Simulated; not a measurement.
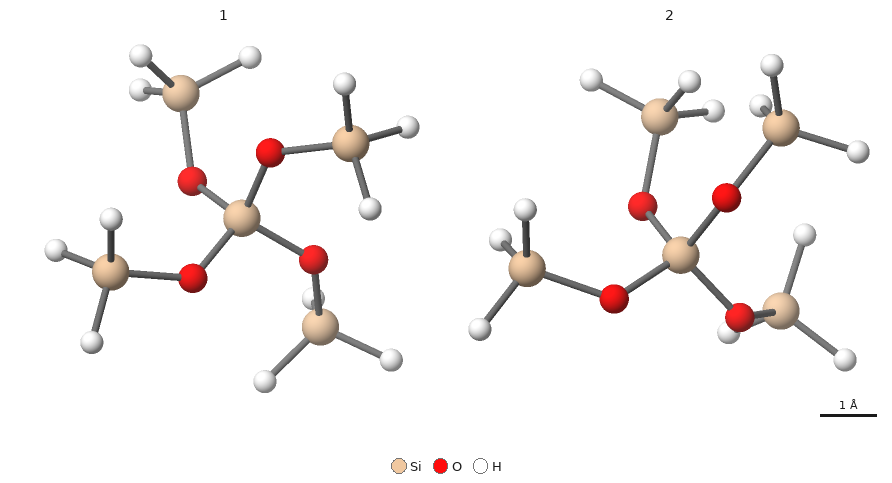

Two geometries of Si$_{5}$H$_{12}$O$_{4}$, drawn at one scale. One is the start of a relaxation, the other its converged end. The picture is a ball-and-stick view, seen at a tilt.

Theory: RHF/STO-3G. Settings: no spin polarisation; force threshold 0.02 eV/Å; at most 40 steps.

Which geometry has the lower energy?

Structure 1 is the relaxed one. The run prepares the start of a later molecular dynamics calculation, from a guessed geometry. The atom that moves furthest after the best rigid fit is an H atom (2.07 Å). By element the largest moves are H 2.07 Å, O 1.20 Å, Si 0.87 Å. Among the contacts that change: H–Si 1.985 → 4.779 Å, H–Si 2.065 → 4.707 Å, Si–Si 3.046 → 4.594 Å, O–Si 1.679 → 1.619 Å. Among the angles between lasting bonds that change: Si–O–Si 125.0° → 130.8°, Si–O–Si 125.0° → 129.6°, Si–O–Si 125.0° → 129.3°. Among other motions, groups turn about O–Si by about 100°, O–Si by about 80°, O–Si by about 50°. The energy falls by 3.500 eV in 26 geometry steps. Largest force component: 4.6 eV/Å at the start, 0.0046 eV/Å at the end. The forces were under the threshold at step 13 (counted from 0), but the run went on from there.

Limits of the set-up: Hartree-Fock leaves out electron correlation; STO-3G is a minimal basis, so the numbers are rough.

A run of the calculation behind this (21 atoms in its input) took 2.2 min on one thread of Intel Xeon Platinum 8488C (Sapphire Rapids), with a peak memory of 0.25 GiB. Launch command: `dft run input.yaml --threads 1 --pin off --max-ram 2048MiB --backend cpu --events-out ev --progress --plain --runs-dir out`. The host was shared with other jobs. The program was a development build.
